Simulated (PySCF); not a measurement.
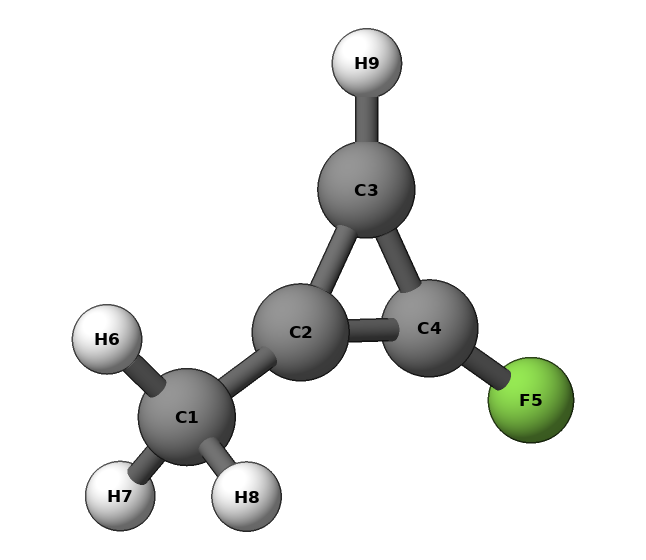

The questions are on isotropic NMR shieldings of the C atoms. State: charge +1, singlet. The computed structure is the end point of a GFN2-xTB optimisation. No frequency run is at hand to confirm it as a minimum. Method: GIAO PBE0/pcSseg-1 NMR shielding, non-relativistic, gas phase (PySCF 2.14.0).

List the isotropic NMR shieldings of the C atoms.

```tsv
atom	σ (ppm)
C1	171.9
C2	1.7
C3	23.7
C4	0.7
```

The PBE0/pcSseg-1 NMR shielding run behind this (9 atoms in its input) took 17 s (wall time) on one thread (processor not recorded).
